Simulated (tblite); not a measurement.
**Si3P3H11: frequency calculation**

The run: frequency calculation of Si3P3H11. Method and program: GFN2-xTB harmonic vibrations, gas phase (tblite 0.8.0).

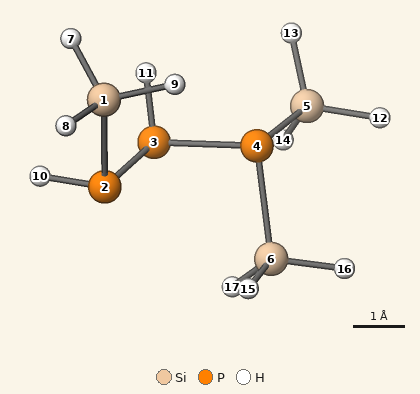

The input geometry (ball-and-stick view, seen at an oblique angle; atoms are numbered from 1 in the order of the input).

## Key numbers

- outcome: converged
- total energy: −500.4864 eV
- zero-point energy: 58.0600 kcal/mol
- hardware: 1 CPU thread, shared host
- wall time: 0.99 s
- peak memory: 0.18 GiB

## Input
```
{"job": {"kind": "ir", "xc": "GFN2-xTB", "basis": "xTB"}, "charge": 0, "multiplicity": 1}
Si     3.182969    -0.461701    -0.168392
P      1.697528     0.888761    -1.184638
P     -0.063247    -0.344305    -1.258308
P     -0.643657    -0.131612     0.804330
Si    -2.546899    -1.305327     0.650800
Si    -1.367008     1.989002     0.659413
H      3.342060    -1.746979    -0.866179
H      4.435966     0.292332    -0.187005
H      2.706958    -0.695059     1.197044
H      2.053927     0.582570    -2.491407
H      0.482566    -1.616925    -1.081612
H     -3.245963    -1.047360     1.909239
H     -2.157837    -2.714015     0.532493
H     -3.366634    -0.916267    -0.500190
H     -0.205642     2.836404     0.940765
H     -2.390260     2.116970     1.698858
H     -1.921826     2.285542    -0.665123
```

The first line tells a small driver script what to run in tblite; the rest is the geometry in Å.

Launched with:
```bash
OMP_NUM_THREADS=1 python <driver script> task.json out
```

## Log
```
mode    cm-1     km/mol
  1      20.7      1.32
  2      41.9      2.03
  3      59.8      0.32
  4      74.8      0.17
  5      83.5      0.17
  6      98.3      0.03
  7     106.7      0.47
  8     129.0      0.76
  9     151.0      1.92
 10     166.7      0.23
 11     425.2     12.03
 12     443.8     22.24
 13     461.4     16.92
 14     470.2     29.10
 15     476.3     11.65
 16     484.4     17.48
 17     500.3     21.13
 18     524.8     27.40
 19     528.5     38.32
 20     540.4     40.62
 21     565.1     44.68
 22     652.5     25.36
 23     711.7     56.92
 24     723.5    123.00
 25     729.8    375.17
 26     737.3    381.24
 27     741.3    412.15
 28     745.2    302.15
 29     747.3    273.89
 30     759.0    147.44
 31     767.9     24.27
 32     772.1    139.87
 33     773.6    145.94
 34     791.6     46.91
 35    2186.6    132.72
 36    2211.3     14.58
 37    2216.2     26.63
 38    2222.8     83.72
 39    2226.8    187.85
 40    2236.1    219.41
 41    2242.4    126.76
 42    2246.1     91.90
 43    2260.3    422.05
 44    2269.2    234.04
 45    2289.8     84.22
```

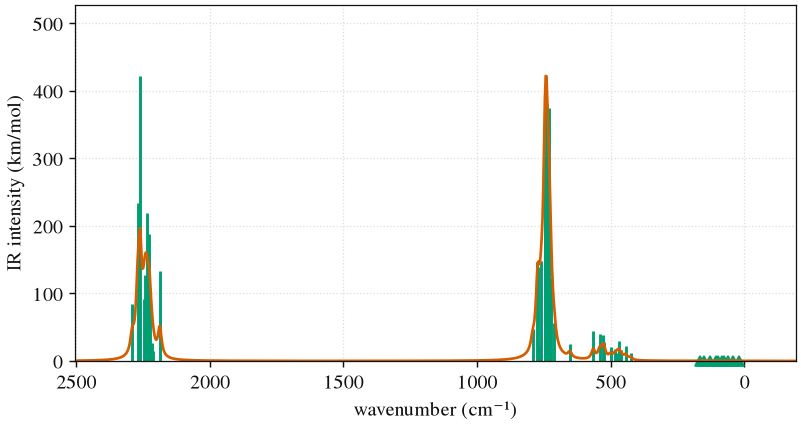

Harmonic infrared spectrum, unscaled: sticks (degenerate modes added up, dark ones marked on the axis) with a Lorentzian envelope of 16 cm⁻¹ full width, scaled to the tallest stick. 45 modes from 21 to 2290 cm⁻¹, none imaginary. The strongest line is at 2260 cm⁻¹ (422 km/mol).

Hardware: one thread of Arm Neoverse V1. The machine was shared with other jobs.
